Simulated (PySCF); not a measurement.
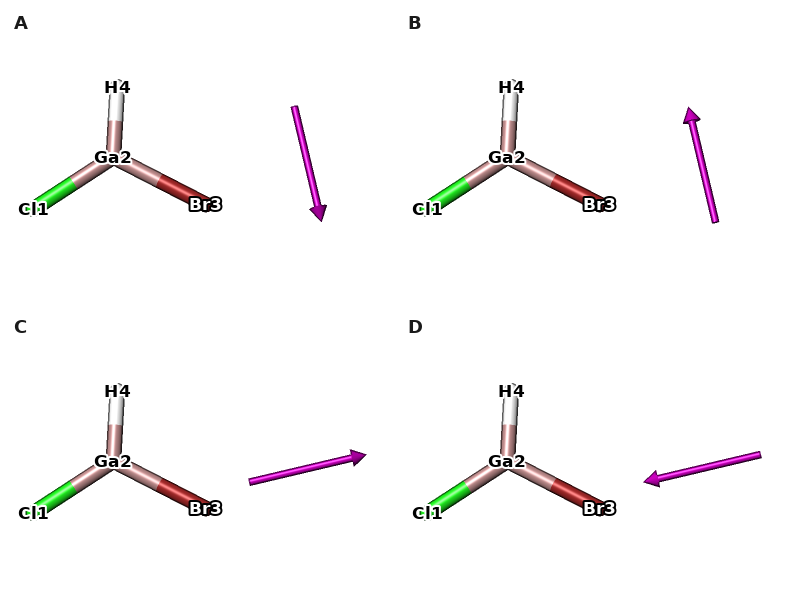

The same molecule four times, each with an arrow. The geometry was computed by an optimisation with GFN2-xTB. No frequency run is at hand to confirm it as a minimum. Method: PBE0/def2-SVPD, gas phase (PySCF 2.14.0).

### Which arrow points along the dipole moment, from the negative to the positive end?

B. The dipole moment is 1.41 D; it points from the side of Br3 to the side of H4 (the outermost atoms at the two ends).

The geometry is semi-empirical. Around Br, Ga such bond lengths and angles can be off by a tenth of an ångström or more and by several degrees, and values that hang on the shape move with them.

Cost: the TDDFT PBE0/def2-SVPD run behind this (4 atoms in its input) needed 5.7 s (wall time) on one thread of Arm Neoverse V2, with a peak memory of 0.5 GiB. The host was shared with other jobs.
